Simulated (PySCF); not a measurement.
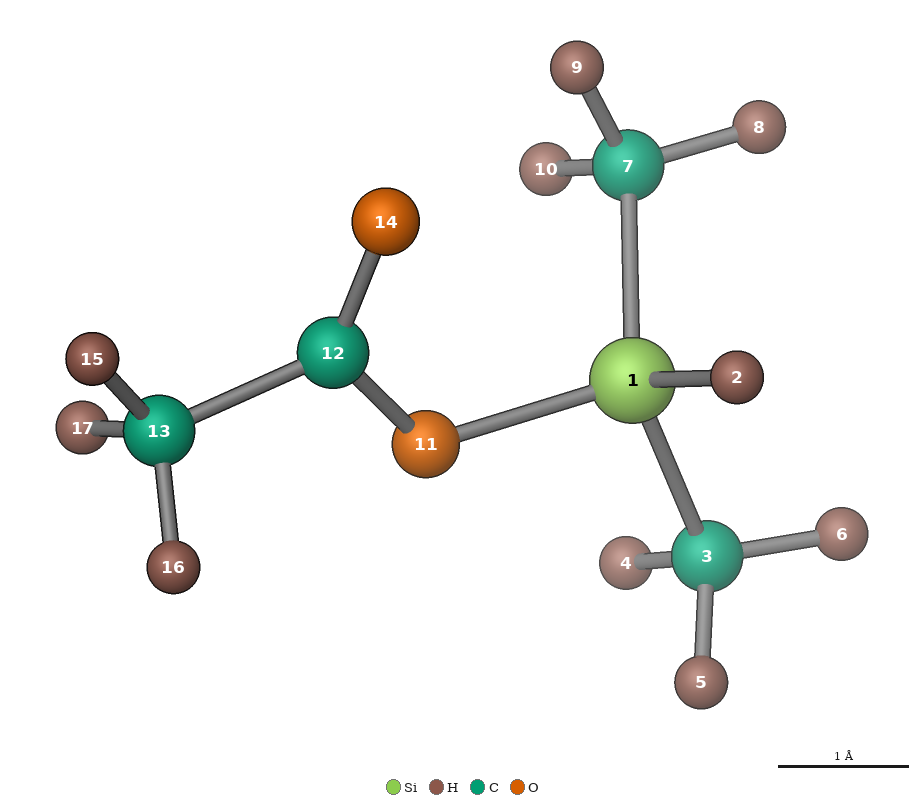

Orthographic view. Depth is shown by fading: the farther an atom, the more it takes the colour of the background. Computed geometry: PBE0-D3(BJ)/def2-SVP optimisation. No frequency run is at hand to confirm it as a minimum.

List the bonded neighbours of every atom.

Si1: H2, C3, C7, O11
C3: Si1, H4, H5, H6
C7: Si1, H8, H9, H10
O11: Si1, C12
C12: O11, C13, O14
C13: C12, H15, H16, H17
O14: C12
(terminal hydrogens appear only as neighbours)

Time and hardware: the PBE0-D3(BJ)/def2-SVP geometry optimisation behind this (17 atoms in its input) needed 2.2 min of wall time on one thread of AMD EPYC, with a peak memory of 0.65 GiB. The host was shared with other jobs.
